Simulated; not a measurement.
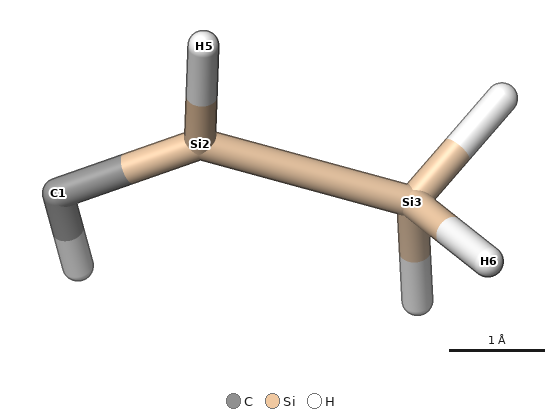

The input geometry (stick view, seen at a tilt; atoms are numbered from 1 in the order of the input). Bond lengths as drawn: C–H 1.12 Å, C–Si 1.73 Å, H–Si 1.51 to 1.52 Å and Si–Si 2.36 Å.

## Run report: CH5Si2 (charge −1), nudged elastic band

System: CH5Si2, charge −1, SMILES [CH-]=[SiH][SiH3].
Method: RKS PBE0-D4/def2-SVP.

It belongs to a series of runs on one base structure; here: band between the two ends. Figures and captions count atoms from 1; the log counts them from 0 in places.

Input
```yaml
crystal:
  periodic: [false, false, false]
  atoms:
    - { symbol: C, position_ang: [-1.705321, 0.990704, -1.551283] }
    - { symbol: Si, position_ang: [-0.166179, 0.877757, -0.771868] }
    - { symbol: Si, position_ang: [0.678251, -0.647626, 0.818409] }
    - { symbol: H, position_ang: [-2.363416, 0.165822, -1.189839] }
    - { symbol: H, position_ang: [0.939975, 1.864471, -1.061255] }
    - { symbol: H, position_ang: [1.106211, -0.094797, 2.165844] }
    - { symbol: H, position_ang: [1.88263, -1.482493, 0.422464] }
    - { symbol: H, position_ang: [-0.372151, -1.673838, 1.167537] }
total_charge: -1
basis:
  gaussian: { orbitals: def2-SVP }
hamiltonian:
  xc: pbe0
  dispersion: d4
neb:
  order_check: false
  images: 7
  f_tol: 0.05
  max_iterations: 60
  final_atoms:
    - { symbol: C, position_ang: [-1.69942725, 1.37517384, -1.23376043] }
    - { symbol: Si, position_ang: [-0.17191738, 0.59909714, -1.0016958] }
    - { symbol: Si, position_ang: [0.6782913, -0.69740366, 0.77761235] }
    - { symbol: H, position_ang: [-2.34697624, 1.18814601, -0.3441488] }
    - { symbol: H, position_ang: [0.91837132, 0.67549779, -2.04423398] }
    - { symbol: H, position_ang: [-0.36490109, -0.84872134, 1.85837389] }
    - { symbol: H, position_ang: [1.8929708, -0.16681799, 1.51791425] }
    - { symbol: H, position_ang: [1.09358853, -2.12497179, 0.46994752] }
  initial_path:
    images:
      - { positions_ang: [[-1.705321, 0.990704, -1.551283], [-0.166179, 0.877757, -0.771868], [0.678251, -0.647626, 0.818409], [-2.363416, 0.165822, -1.189839], [0.939975, 1.864471, -1.061255], [1.106211, -0.094797, 2.165844], [1.88263, -1.482493, 0.422464], [-0.372151, -1.673838, 1.167537]] }
      - { positions_ang: [[-1.71437185, 1.043307, -1.53025698], [-0.18603989, 0.8157267, -0.77721239], [0.6928858, -0.63955387, 0.82644038], [-2.43799588, 0.34101244, -1.12698584], [0.94780287, 1.68207325, -1.19068507], [0.95070614, -0.15829445, 2.20123547], [1.96705655, -1.32380582, 0.53848302], [-0.22004374, -1.76046525, 1.05899041]] }
      - { positions_ang: [[-1.72342271, 1.09591, -1.50923096], [-0.20590078, 0.75369641, -0.78255677], [0.70752061, -0.63148173, 0.83447176], [-2.51257576, 0.51620288, -1.06413267], [0.95563074, 1.49967551, -1.32011515], [0.79520129, -0.22179191, 2.23662694], [2.05148309, -1.16511865, 0.65450203], [-0.06793648, -1.8470925, 0.95044382]] }
      - { positions_ang: [[-1.73247356, 1.14851299, -1.48820494], [-0.22576167, 0.69166611, -0.78790116], [0.72215541, -0.6234096, 0.84250314], [-2.58715564, 0.69139332, -1.00127951], [0.9634586, 1.31727776, -1.44954522], [0.63969643, -0.28528936, 2.27201841], [2.13590964, -1.00643147, 0.77052105], [0.08417078, -1.93371975, 0.84189724]] }
      - { positions_ang: [[-1.74152441, 1.20111599, -1.46717892], [-0.24562255, 0.62963581, -0.79324555], [0.73679021, -0.61533746, 0.85053452], [-2.66173551, 0.86658375, -0.93842634], [0.97128647, 1.13488002, -1.5789753], [0.48419158, -0.34878681, 2.30740988], [2.22033618, -0.84774429, 0.88654006], [0.23627804, -2.020347, 0.73335065]] }
      - { positions_ang: [[-1.73100012, 1.24463046, -1.4088243], [-0.22719626, 0.62200114, -0.84535811], [0.72216548, -0.63585401, 0.83230398], [-2.58304569, 0.94697432, -0.78985696], [0.95805768, 1.02003446, -1.69528997], [0.27191841, -0.47377045, 2.19515088], [2.13849484, -0.67751272, 1.04438361], [0.45060566, -2.0465032, 0.66749987]] }
      - { positions_ang: [[-1.72047583, 1.28814492, -1.35046967], [-0.20876997, 0.61436648, -0.89747067], [0.70754076, -0.65637056, 0.81407343], [-2.50435588, 1.02736488, -0.64128757], [0.94482889, 0.9051889, -1.81160464], [0.05964524, -0.59875408, 2.08289189], [2.05665349, -0.50728114, 1.20222716], [0.66493329, -2.0726594, 0.60164908]] }
      - { positions_ang: [[-1.70995154, 1.33165938, -1.29211505], [-0.19034367, 0.60673181, -0.94958323], [0.69291603, -0.67688711, 0.79584289], [-2.42566606, 1.10775544, -0.49271819], [0.9316001, 0.79034335, -1.92791931], [-0.15262792, -0.72373771, 1.97063289], [1.97481215, -0.33704956, 1.36007071], [0.87926091, -2.09881559, 0.5357983]] }
      - { positions_ang: [[-1.69942725, 1.37517384, -1.23376043], [-0.17191738, 0.59909714, -1.0016958], [0.6782913, -0.69740366, 0.77761235], [-2.34697624, 1.18814601, -0.3441488], [0.91837132, 0.67549779, -2.04423398], [-0.36490109, -0.84872134, 1.85837389], [1.8929708, -0.16681799, 1.51791425], [1.09358853, -2.12497179, 0.46994752]] }
```

Machine: 1 thread of Arm Neoverse V1, 24 GiB of memory available, shared host.

Launched with:
```bash
dft run input.yaml --threads 1 --pin off --max-ram 2048MiB --backend cpu --events-out ev --progress --plain --runs-dir out
```

What the program printed
```
Engine: dft, aarch64-unknown-linux-gnu
Functional definition: PBE0
  parameter a = 0.25
  parameter kappa = 0.804
  parameter beta = 0.06672455060314922
  exchange = (1 - a)*pbe_x(kappa = kappa, mu = beta*pi^2/3) + a*exact_x
  correlation = pbe_c(beta = beta)
791 factors; integrals over basis functions are off by at most 2.5e-4 eV
mean field evaluation 1: about -16850.4110 eV, gradient 4.6e1 eV
mean field evaluation 2: about -16797.9221 eV, gradient 1.1e2 eV
mean field evaluation 4: about -16857.0615 eV, gradient 4.9e0 eV
mean field evaluation 8: about -16857.1611 eV, gradient 2.4e-1 eV
mean field evaluation 16: about -16857.1613 eV, gradient 6.6e-5 eV
mean field -16857.16130242 eV, -619.4892516695 hartree, gradient 6.6e-5 eV, S^2 0.000000; 0 other end points of the search recorded, 0 dependent functions left out
the calculation of the forces begins
reference -16857.16132968 eV, -619.4892526715 hartree; 20, 20 occupied and 55, 55 virtual orbitals, 791 factors
791 factors; integrals over basis functions are off by at most 5.2e-4 eV
mean field evaluation 32: about -16857.1613 eV, gradient 6.2e-5 eV
mean field -16857.16130421 eV, -619.4892517354 hartree, gradient 6.2e-5 eV, S^2 0.000000; 0 other end points of the search recorded, 0 dependent functions left out
[... from here on the field's lines of each further geometry are left out, up to the last ...]
NEB iter   1: max|band force component| = 2.140e0 eV/Å  barrier→ = 0.3457 eV  barrier← = 0.3456 eV  Δτ_max = 0.2000 Å  (227 SCF iters)
NEB iter   2: max|band force component| = 7.051e-1 eV/Å  barrier→ = 0.1380 eV  barrier← = 0.1380 eV  Δτ_max = 0.1951 Å  (201 SCF iters)
NEB iter   3: max|band force component| = 5.477e-1 eV/Å  barrier→ = 0.0994 eV  barrier← = 0.0994 eV  Δτ_max = 0.0988 Å  (197 SCF iters)
NEB iter   4: max|band force component| = 3.565e-1 eV/Å  barrier→ = 0.0672 eV  barrier← = 0.0672 eV  CI = image 3  Δτ_max = 0.0813 Å  (196 SCF iters)
NEB iter   5: max|band force component| = 1.767e-1 eV/Å  barrier→ = 0.0309 eV  barrier← = 0.0309 eV  CI = image 4  Δτ_max = 0.0482 Å  (177 SCF iters)
NEB iter   6: max|band force component| = 6.137e-2 eV/Å  barrier→ = 0.0275 eV  barrier← = 0.0274 eV  CI = image 4  Δτ_max = 0.0301 Å  (171 SCF iters)
NEB iter   7: max|band force component| = 7.472e-2 eV/Å  barrier→ = 0.0263 eV  barrier← = 0.0263 eV  CI = image 4  Δτ_max = 0.0150 Å  (170 SCF iters)
NEB iter   8: max|band force component| = 5.080e-2 eV/Å  barrier→ = 0.0259 eV  barrier← = 0.0258 eV  CI = image 4  Δτ_max = 0.0138 Å  (167 SCF iters)
the calculation of the forces begins
reference -16857.15816787 eV, -619.4891364771 hartree; 20, 20 occupied and 55, 55 virtual orbitals, 791 factors
791 factors; integrals over basis functions are off by at most 2.9e-4 eV
mean field evaluation 608: about -16857.1363 eV, gradient 3.2e-4 eV
mean field -16857.13634845 eV, -619.4883346282 hartree, gradient 1.2e-5 eV, S^2 0.000000; 1 other end points of the search recorded, 0 dependent functions left out
the calculation of the forces begins
reference -16857.13637583 eV, -619.4883356345 hartree; 20, 20 occupied and 55, 55 virtual orbitals, 791 factors
NEB iter   9: max|band force component| = 8.198e-3 eV/Å  barrier→ = 0.0257 eV  barrier← = 0.0257 eV  CI = image 4  Δτ_max = 0.0000 Å  (338 SCF iters)
```

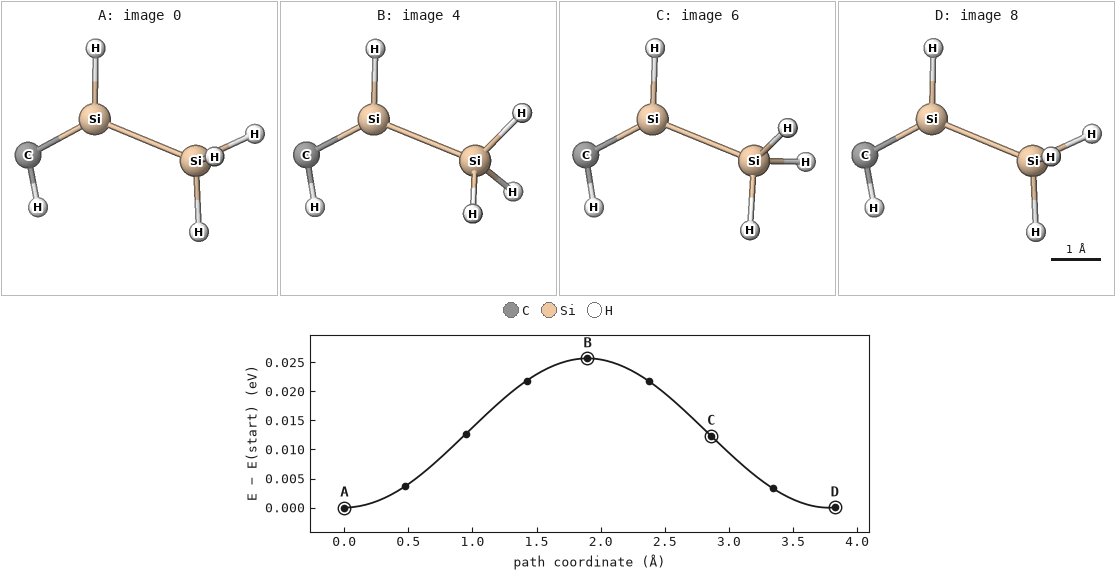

Images of the last band (counted from 0; ball-and-stick, seen at a tilt) above the energy along the path; the line is a cubic interpolation that uses the forces. The highest image is number 4, 0.026 eV above the start and 0.026 eV above the end (the climbing image); start and end have the same energy. The path is 3.82 Å long. The band converged in 9 iterations.

```
Total energy: -16857.31019543 eV, -619.4947233869 hartree
Atom 0 at    -1.750159     1.185283    -1.380000 Å, force    -0.003068    -0.000858    -0.000148 eV/Å
Atom 1 at    -0.152446     0.719246    -0.919052 Å, force     0.005307     0.003738     0.002180 eV/Å
Atom 2 at     0.675783    -0.671249     0.808314 Å, force    -0.000014    -0.004241     0.000828 eV/Å
Atom 3 at    -2.500449     0.709641    -0.705064 Å, force    -0.000295    -0.000023    -0.001209 eV/Å
Atom 4 at     1.061631     1.221852    -1.662398 Å, force    -0.002226    -0.002501     0.000339 eV/Å
Atom 5 at     0.300687    -0.237886     2.209080 Å, force    -0.000258     0.002939     0.000769 eV/Å
Atom 6 at     2.183609    -0.825685     0.882429 Å, force     0.001627     0.000856    -0.000153 eV/Å
Atom 7 at     0.181346    -2.101203     0.766699 Å, force    -0.001074     0.000089    -0.002605 eV/Å
Dipole moment:     0.601437    -0.529388     0.631291 e Å
this run last wrote the band of iteration 9 to [file]
```

The last band as extended XYZ (Å, eV, eV/Å)
```
8
Properties=species:S:1:pos:R:3:forces:R:3 image=0 energy=-16857.33585
C    -1.7053    0.9907   -1.5513    0.0127   0.0147  -0.0053
Si   -0.1662    0.8778   -0.7719   -0.0011  -0.0015   0.0004
Si    0.6783   -0.6476    0.8184   -0.0024   0.0036  -0.0031
H    -2.3634    0.1658   -1.1898   -0.0117  -0.0145   0.0058
H     0.9400    1.8645   -1.0613    0.0001  -0.0002  -0.0001
H     1.1062   -0.0948    2.1658    0.0012  -0.0008   0.0010
H     1.8826   -1.4825    0.4225    0.0010  -0.0008   0.0011
H    -0.3722   -1.6738    1.1675    0.0002  -0.0006   0.0002
8
Properties=species:S:1:pos:R:3:forces:R:3 image=1 energy=-16857.33219
C    -1.7283    1.0433   -1.4960    0.0026  -0.0023  -0.0003
Si   -0.1515    0.8358   -0.8184   -0.0021   0.0018  -0.0010
Si    0.6795   -0.6542    0.8133   -0.0003  -0.0009   0.0026
H    -2.4239    0.2885   -1.0580    0.0013  -0.0045  -0.0037
H     1.0012    1.7270   -1.2156   -0.0016   0.0047   0.0048
H     0.9003   -0.1042    2.2102    0.0068   0.0017  -0.0003
H     2.0041   -1.3391    0.5285   -0.0010  -0.0046  -0.0043
H    -0.2814   -1.7971    1.0360   -0.0058   0.0043   0.0022
8
Properties=species:S:1:pos:R:3:forces:R:3 image=2 energy=-16857.32316
C    -1.7416    1.0959   -1.4518    0.0007  -0.0042  -0.0010
Si   -0.1473    0.7930   -0.8581   -0.0015   0.0032   0.0006
Si    0.6778   -0.6617    0.8118    0.0016  -0.0018   0.0020
H    -2.4711    0.4249   -0.9393    0.0025  -0.0064  -0.0051
H     1.0432    1.5718   -1.3642   -0.0012   0.0074   0.0060
H     0.6949   -0.1314    2.2325    0.0087   0.0029  -0.0006
H     2.0962   -1.1741    0.6389   -0.0027  -0.0071  -0.0048
H    -0.1521   -1.9183    0.9301   -0.0082   0.0059   0.0030
8
Properties=species:S:1:pos:R:3:forces:R:3 image=3 energy=-16857.31400
C    -1.7481    1.1441   -1.4147   -0.0082  -0.0007  -0.0016
Si   -0.1495    0.7560   -0.8890    0.0061  -0.0001   0.0032
Si    0.6762   -0.6684    0.8106    0.0004  -0.0046   0.0046
H    -2.4991    0.5685   -0.8237    0.0035  -0.0052  -0.0046
H     1.0638    1.4032   -1.5121   -0.0002   0.0051   0.0039
H     0.4948   -0.1798    2.2335    0.0066   0.0033  -0.0023
H     2.1563   -1.0003    0.7550   -0.0033  -0.0044  -0.0037
H     0.0055   -2.0234    0.8404   -0.0048   0.0065   0.0005
8
Properties=species:S:1:pos:R:3:forces:R:3 image=4 energy=-16857.31017
C    -1.7502    1.1853   -1.3800   -0.0031  -0.0009  -0.0001
Si   -0.1524    0.7192   -0.9191    0.0053   0.0037   0.0022
Si    0.6758   -0.6712    0.8083    0.0000  -0.0042   0.0008
H    -2.5004    0.7096   -0.7051   -0.0003   0.0000  -0.0012
H     1.0616    1.2219   -1.6624   -0.0022  -0.0025   0.0003
H     0.3007   -0.2379    2.2091   -0.0003   0.0029   0.0008
H     2.1836   -0.8257    0.8824    0.0016   0.0009  -0.0002
H     0.1813   -2.1012    0.7667   -0.0011   0.0001  -0.0026
8
Properties=species:S:1:pos:R:3:forces:R:3 image=5 energy=-16857.31414
C    -1.7478    1.2227   -1.3474   -0.0033   0.0056  -0.0017
Si   -0.1555    0.6970   -0.9342    0.0017  -0.0005   0.0022
Si    0.6783   -0.6772    0.8023    0.0002  -0.0021  -0.0004
H    -2.4883    0.8315   -0.6106    0.0030   0.0012   0.0058
H     1.0414    1.0765   -1.7722   -0.0005  -0.0067  -0.0059
H     0.0945   -0.3536    2.1589   -0.0050  -0.0025  -0.0026
H     2.1776   -0.6364    1.0349   -0.0017   0.0050   0.0060
H     0.3998   -2.1606    0.6683    0.0057   0.0001  -0.0032
8
Properties=species:S:1:pos:R:3:forces:R:3 image=6 energy=-16857.32351
C    -1.7406    1.2621   -1.3108   -0.0006   0.0059  -0.0014
Si   -0.1565    0.6715   -0.9543    0.0004  -0.0024   0.0016
Si    0.6810   -0.6817    0.7935    0.0005  -0.0001  -0.0003
H    -2.4548    0.9426   -0.5156    0.0036   0.0031   0.0077
H     1.0105    0.9427   -1.8732   -0.0022  -0.0084  -0.0066
H    -0.0955   -0.4946    2.0756   -0.0074  -0.0046  -0.0049
H     2.1257   -0.4600    1.2034   -0.0030   0.0053   0.0066
H     0.6301   -2.1826    0.5814    0.0088   0.0012  -0.0028
8
Properties=species:S:1:pos:R:3:forces:R:3 image=7 energy=-16857.33254
C    -1.7249    1.3119   -1.2712    0.0005   0.0028   0.0002
Si   -0.1602    0.6381   -0.9786   -0.0009  -0.0010  -0.0002
Si    0.6815   -0.6876    0.7843    0.0003  -0.0005   0.0003
H    -2.4056    1.0572   -0.4245    0.0029   0.0029   0.0042
H     0.9703    0.8123   -1.9647   -0.0020  -0.0054  -0.0038
H    -0.2535   -0.6592    1.9694   -0.0037  -0.0037  -0.0039
H     2.0283   -0.3025    1.3697   -0.0033   0.0032   0.0040
H     0.8641   -2.1701    0.5156    0.0061   0.0017  -0.0008
8
Properties=species:S:1:pos:R:3:forces:R:3 image=8 energy=-16857.33583
C    -1.6994    1.3752   -1.2338    0.0010  -0.0013   0.0040
Si   -0.1719    0.5991   -1.0017    0.0038  -0.0014  -0.0038
Si    0.6783   -0.6974    0.7776   -0.0054   0.0031  -0.0036
H    -2.3470    1.1881   -0.3441   -0.0009   0.0001  -0.0011
H     0.9184    0.6755   -2.0442   -0.0008   0.0013   0.0014
H    -0.3649   -0.8487    1.8584    0.0060  -0.0013  -0.0007
H     1.8930   -0.1668    1.5179   -0.0029  -0.0034  -0.0007
H     1.0936   -2.1250    0.4699   -0.0007   0.0028   0.0046
```

Results in brief

- outcome: converged
- highest image above the start: 0.026 eV
- highest image above the end: 0.026 eV
- wall time: 2.6 min
- peak memory: 0.14 GiB

Remarks

Whether the highest image is a saddle point, and of what order, was not checked.
